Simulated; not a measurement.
## Run report: HfRu, single-point calculation

The run: single-point calculation of HfRu (2 atoms in the cell). Method and program: DFT PBE, scalar-relativistic, plane waves, PAW, no spin polarisation.

Figures and captions count atoms from 1; the log counts them from 0 in places.

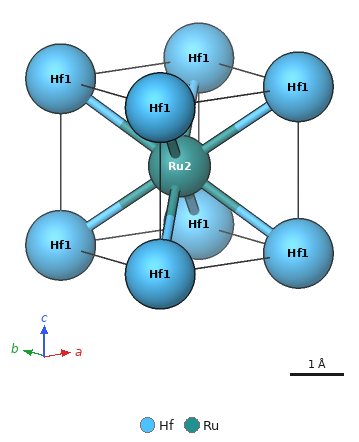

*The structure as given in the input (ball-and-stick view of the cell of the calculation, seen at an oblique angle; atoms are numbered from 1 in the order of the input).*

## Summary

- outcome: converged
- space group (tolerance 0.01 Å): Pm-3m (221)
- electrons treated: 42
- free energy: −21601.5823 eV
- Fermi energy: 22.732 eV
- gap on the k-point mesh: none (metallic)
- pressure: 2.03 GPa
- largest force (length of the vector): under 0.001 eV/Å
- hardware: 8 threads of Intel Xeon @ 2.50GHz (Skylake/Cascade Lake), 189 GiB of memory available, shared host
- wall time: 1.5 s (CPU time 6.3 s)
- peak memory: 0.42 GiB

## Remarks

Spin–orbit coupling is left out, which matters for Hf.

## Input
```yaml
crystal:
  lattice:
    - [3.235713862, 0.0, 0.0]
    - [0.0, 3.235713862, 0.0]
    - [0.0, 0.0, 3.235713862]
  atoms:
    - { symbol: Hf, position: [0.0, 0.0, 0.0] }
    - { symbol: Ru, position: [0.5, 0.5, 0.5] }
basis:
  ecutwfc: 420
  ecutrho_ratio: 4
kpoints:
  mp_grid: { grid: [10, 10, 10] }
hamiltonian:
  xc: pbe
scf:
  occupations: { method: gaussian, width: 0.05 }
output:
  forces: true
  stress: true
  eigenvalues: true
```

Launch command:
```bash
dft run input.yaml --threads 8 --pin off --max-ram 15360MiB --backend cpu --events-out ev --progress --plain --runs-dir out
```

## Log
```
Engine: dft, x86_64-unknown-linux-gnu
Pseudopotentials: kind: paw
Pseudopotential: Hf, paw, valence charge 26, recommended cutoff 420 eV (normal), Hf.paw
Pseudopotential: Ru, paw, valence charge 16, recommended cutoff 420 eV (normal), Ru.paw
Functional definition: PBE
  parameter kappa = 0.804
  parameter beta = 0.06672455060314922
  exchange = pbe_x(kappa = kappa, mu = beta*pi^2/3)
  correlation = pbe_c(beta = beta)
Crystal: 2 atoms, lattice volume = 33.877 Å³
Basis set: ecut = 420 eV, 691 PW (Γ), exchange–correlation on 48×48×48 points (8 copies of the dense FFT grid, shifted against one another)
Bands: 26, of which v1, the nominal top of the filled ones, is band 21 counted from 1 (20 counted from 0)
Symmetry: 48 space group operations
Space group: Pm-3m (ITA 221), of the structure as read, at distance tolerance 3.2e-5 Å
k-points: 56 of 1000
Non-local potential: Hf, projectors of the file, l = 0: 3, l = 1: 2, l = 2: 2, l = 3: 3
Non-local potential: Ru, projectors of the file, l = 0: 3, l = 1: 2, l = 2: 2, l = 3: 1
PAW form: soft (Blöchl's): semilocal exchange-correlation on the pseudo side does not see the compensation charge
PAW one-centre angular grid: Hf, 590 points (default); XC on 64 Gauss nodes
PAW one-centre angular grid: Ru, 590 points (default); XC on 64 Gauss nodes
Initial density: superposition of atomic densities (neutral atoms: chi_scale 0, normalization atom), corrected by the library's trained network
Initial wavefunctions: pseudopotential atomic-orbital guess
Functional: x = pbe(κ = 0.804, μ = 0.2195149727645171), c = pbe(β = 0.06672455060314922)
SCF iter   1: F=—  HF=-21601.587434 eV  |F-HF|=—  |Δ(HF+E_count)|=         —  Δρ=8.29e-3  dr2=4.28e-2  ethr=1.77e-3  ⟨swp⟩=5.6  Hψ=5642  notcnv=0
preconditioner: auto → Resta (q_TF=auto, 2.828 Å⁻¹)  ε∞=6.8  [insulator: Δε(μ)=0.071 eV  Ē_g=14.941 eV  σ=0.050 eV  W_gap=0.66  n_scr=18 (ndim 8)  ℏωp=36.1 eV  f_vac=0.000  D(μ)=0.39/eV (n_scr^D=0)  ε∞_Penn≈6.8]
SCF iter   2: F=—  HF=-21601.583729 eV  |F-HF|=—  |Δ(HF+E_count)|=   3.71e-3  Δρ=3.82e-3  dr2=1.04e-2  ethr=1.02e-4  ⟨swp⟩=1.4  Hψ=1948  notcnv=0
preconditioner: auto → Kerker (q_TF=auto, 2.828 Å⁻¹)  [metal: Δε(μ)=0.024 eV  Ē_g=14.924 eV  σ=0.050 eV  W_gap=0.27  n_scr=18 (ndim 8)  ℏωp=36.1 eV  f_vac=0.000  D(μ)=0.69/eV (n_scr^D=0)]
SCF iter   3: F=—  HF=-21601.582391 eV  |F-HF|=—  |Δ(HF+E_count)|=   1.34e-3  Δρ=7.72e-4  dr2=2.54e-4  ethr=2.47e-5  ⟨swp⟩=1.9  Hψ=1488  notcnv=0  defer=3
SCF iter   4: F=—  HF=-21601.582367 eV  |F-HF|=—  |Δ(HF+E_count)|=   2.35e-5  Δρ=4.05e-4  dr2=2.74e-5  ethr=6.05e-7  ⟨swp⟩=2.1  Hψ=2574  notcnv=0  defer=3
SCF iter   5: F=—  HF=-21601.582312 eV  |F-HF|=—  |Δ(HF+E_count)|=   5.56e-5  Δρ=1.28e-4  dr2=4.84e-6  ethr=6.52e-8  ⟨swp⟩=2.9  Hψ=2728  notcnv=0  defer=3
SCF iter   6: F=—  HF=-21601.582298 eV  |F-HF|=—  |Δ(HF+E_count)|=   1.38e-5  Δρ=3.79e-5  dr2=2.12e-7  ethr=1.15e-8  ⟨swp⟩=2.0  Hψ=2373  notcnv=0  defer=3
SCF iter   7: F=-21601.582298 eV  HF=-21601.582298 eV  |F-HF|=2.69e-8  |Δ(HF+E_count)|=   2.66e-8  Δρ=1.41e-5  dr2=5.00e-8  ethr=2.38e-10  ⟨swp⟩=7.0  Hψ=5765  notcnv=0
SCF 1 converged in 7 iterations: F = -21601.582298 eV  dr2 = 5.00e-8
  greatest PAW one-centre occupation: 0.999 electrons in one spin orbital (limit 2), on the Hf atom at site 0 (counted from 0), in its partial waves of l = 0
```

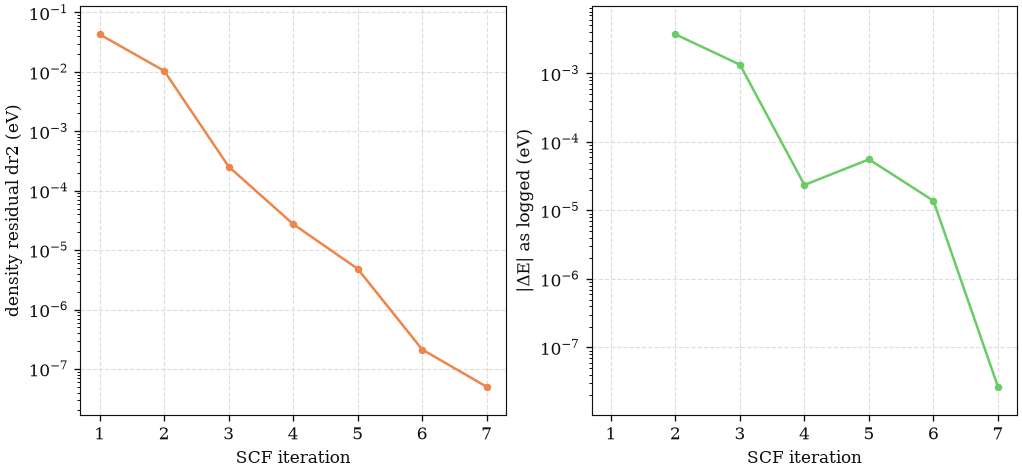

*Convergence of the self-consistent field: density residual dr2 and size of the energy change against the SCF iteration.*

The residual falls at every step.

```
SCF converged after 7 iterations
Free energy (F): -21601.582298 eV
Harris-Foulkes:  -21601.582298 eV  (|F-HF|=2.69e-8)
Internal energy: -21601.581155 eV  (E = F + TS)
E sigma→0 (E₀):  -21601.581726 eV
Entropy (-TS):   -0.001143 eV (-0.572 meV/atom)
Fermi energy:    22.731581 eV
--- Per-component energies (eV) ---
  E_band       = 43.701281
  E_kinetic    = 941.039720
  E_local      = -6096.460357  (includes V_loc(G=0)·N_el)
  E_nonlocal   = -899.853510
  E_hartree    = 2704.244801
  E_xc         = -491.972703
  E_vxc        = -507.092825  (∫ρ·V_xc dr)
  E_paw        = -10389.963458  (= ΣΔE_a)
  E_vpaw       = 1197.578198  (= ΣTr[D̂ρ^β])
  E_aug_tail   = -0.000174  (compensation charges beyond the density's cutoff)
  E_ewald      = -7368.615473
  E_smearing   = -0.001143  (= −TS)
  E_closure    = 0.000000  (closes the sum)
  Σ components = -21601.582298   (vs F -21601.582298, Δ=0.00e0)
--- Forces (eV/Å), atoms counted from 1 ---
  atom   1  Hf    -0.00000000     0.00000000     0.00000000
  atom   2  Ru     0.00000000    -0.00000000    -0.00000000
  max |Σ_I F_I| component: 3.05e-29 eV/Å
--- Stress (GPa, compression-positive) ---
        2.033786      -0.000000       0.000000
        0.000000       2.033786       0.000000
        0.000000       0.000000       2.033786
  P = ⅓ Tr σ = 2.0338 GPa (20.338 kbar)
--- Band table (eV; the first three rows and the last of 56) ---
  k-point 0: bands = ["-49.9064", "-39.2243", "-19.8955", "-19.8955", "-19.8955", "-7.7572", "-7.7572", "-7.7572", "10.8490", "10.8490", "10.8490", "10.8614", "10.8614", "10.8614", "10.8725", "14.8628", "17.8045", "17.8045", "21.0743", "21.0743", "21.0743", "24.8072", "24.8072", "28.3649", "28.3649", "28.3649"]
  k-point 1: bands = ["-49.9059", "-39.2231", "-19.9029", "-19.8943", "-19.8943", "-7.7960", "-7.7563", "-7.7563", "10.8466", "10.8501", "10.8501", "10.8572", "10.8620", "10.8620", "10.8709", "15.0804", "17.9086", "17.9626", "21.0502", "21.0502", "21.1334", "24.5635", "24.8852", "27.5283", "27.5283", "28.2269"]
  k-point 2: bands = ["-49.9044", "-39.2197", "-19.9222", "-19.8913", "-19.8913", "-7.8962", "-7.7539", "-7.7539", "10.8404", "10.8467", "10.8513", "10.8513", "10.8654", "10.8654", "10.8669", "15.7010", "18.2121", "18.3766", "20.9973", "20.9973", "21.2967", "23.9147", "25.0171", "26.2442", "26.2442", "27.8635"]
  k-point 55: bands = ["-49.8902", "-39.1787", "-19.9610", "-19.9610", "-19.9610", "-8.0711", "-8.0711", "-8.0711", "10.8442", "10.8442", "10.8442", "10.8470", "10.8760", "10.8760", "10.8760", "19.7382", "19.7382", "19.7382", "20.9108", "20.9108", "20.9108", "22.7980", "22.7980", "28.9816", "28.9816", "29.6403"]
```

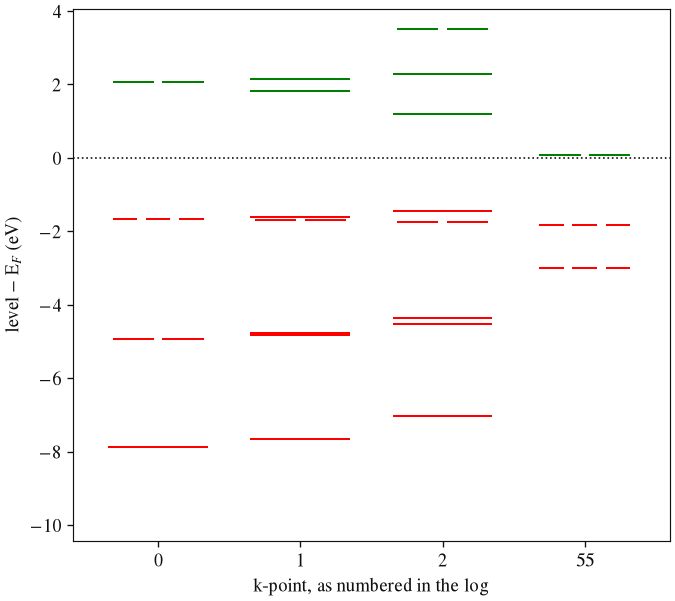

*Kohn–Sham levels near the Fermi level (dotted) at the few k-points that the log prints; levels within 0.02 eV of each other stand side by side.*

The system is metallic on the full mesh.
